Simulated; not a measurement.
**CH₆GaNSi: density, localisation and related maps**

Input

```
crystal:
  periodic: [false, false, false]
  atoms:
    - {symbol: C, position_ang: [1.648555, -0.106057, -0.001175]}
    - {symbol: Ga, position_ang: [-2.627758, -0.239002, -1.637724]}
    - {symbol: N, position_ang: [-0.937064, -1.039793, -1.290289]}
    - {symbol: Si, position_ang: [-0.026143, -0.947657, 0.195187]}
    - {symbol: H, position_ang: [2.292953, -0.669023, -0.696722]}
    - {symbol: H, position_ang: [2.173645, -0.042377, 0.966493]}
    - {symbol: H, position_ang: [1.529326, 0.914274, -0.399517]}
    - {symbol: H, position_ang: [0.199748, -2.294504, 0.812392]}
    - {symbol: H, position_ang: [-0.511412, -1.593658, -2.037159]}
    - {symbol: H, position_ang: [-0.878511, -0.149978, 1.134101]}
basis:
  gaussian:
    orbitals: def2-TZVPD
hamiltonian:
  xc: pbe0
output: {forces: true, orbitals: {seedname: orbitals}}
```

Command:

```sh
dft run input.yaml --threads 2 --pin off --max-ram 4350MiB --events-out events.jsonl --progress --plain --runs-dir runs
```

Geometry: B3LYP-D3(BJ)/def2-SVP.

Theory: isolated molecule in a Gaussian basis; Kohn-Sham density functional theory, functional PBE0.

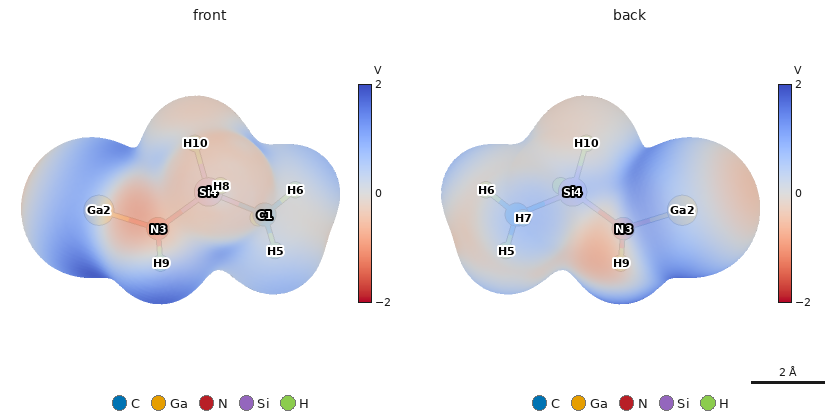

Figure 1. The electrostatic potential painted on the density surface at 0.002 e/bohr³, seen from the front and from behind; red is negative and blue positive.

Describe the electrostatic potential map.

Answer. The most negative region (about −0.7 V, or −16 kcal/mol for a unit charge) lies over N3, the most positive (about +1.7 V, or +39 kcal/mol for a unit charge) over Ga2.

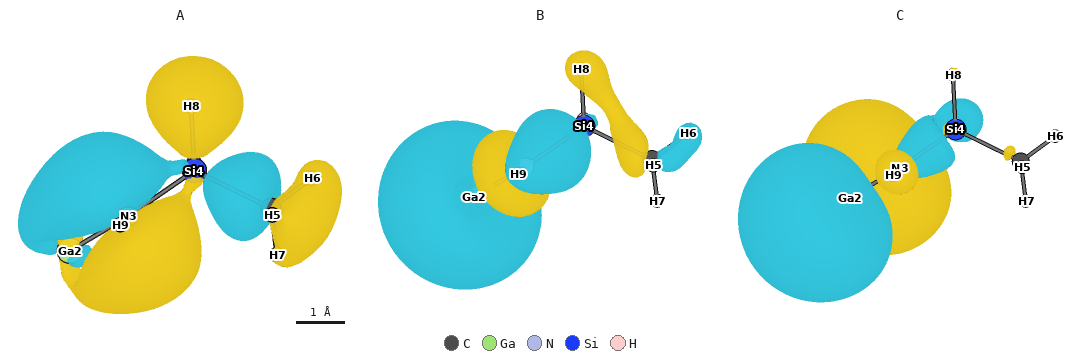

Figure 2. Three frontier orbitals at ±0.06 Å⁻³ᐟ² (yellow and cyan are the two phases), in no order.

Which picture is the HOMO−1, the HOMO and the LUMO?

Answer. A is the HOMO−1 (−7.16 eV). By Hirshfeld shares it lies mainly on N3 (about 55 %), Si4 (about 10 %), Ga2 (about 10 %), C1 (about 10 %) and H8 (about 5 %). B is the HOMO (−6.71 eV). Its weight (Hirshfeld) is mainly on Ga2 (about 70 %) and N3 (about 20 %). C is the LUMO (−1.35 eV). Its weight (Hirshfeld) is mainly on Ga2 (about 85 %).

What is the HOMO–LUMO gap?

Answer. 5.36 eV between the orbital energies.

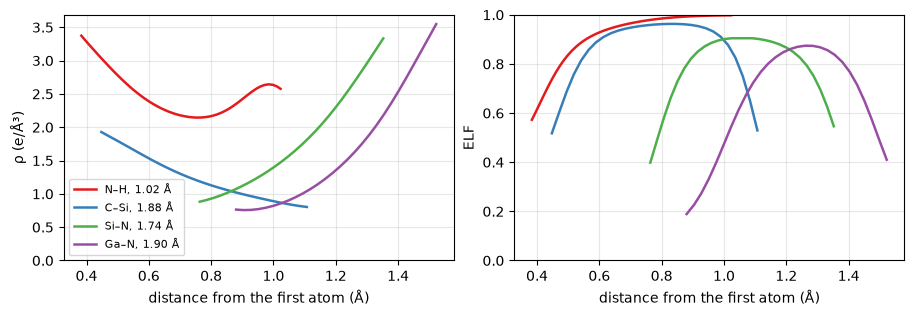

Figure 3. Electron density and ELF along straight lines between neighbouring atoms. The curves leave out the atomic cores.

What can be read from the curves?

Answer. N–H (1.02 Å): ρ at the midpoint is about 2.7 e/Å³; the ELF climbs to about 1 towards the hydrogen, as it does in any bond to H: an ordinary covalent bond to hydrogen.
C–Si (1.88 Å): ρ at the midpoint is about 0.95 e/Å³; the ELF peaks at about 0.95 between the atoms (a covalent bond).
Si–N (1.74 Å): ρ at the midpoint is about 1.1 e/Å³; the ELF peaks at about 0.90 between the atoms; a polar covalent bond.
Ga–N (1.90 Å): the density is about 0.77 e/Å³ at the midpoint; the ELF peaks at about 0.85 in the valence shell of N, 0.6 Å from its nucleus, and is about 0.35 at the midpoint.

Cost: the run behind this (10 atoms in its input) took 16 s on 2 threads of Intel Xeon at 2.5 GHz (Skylake/Cascade Lake). The host was shared, so the time is rough. The program was a development build.
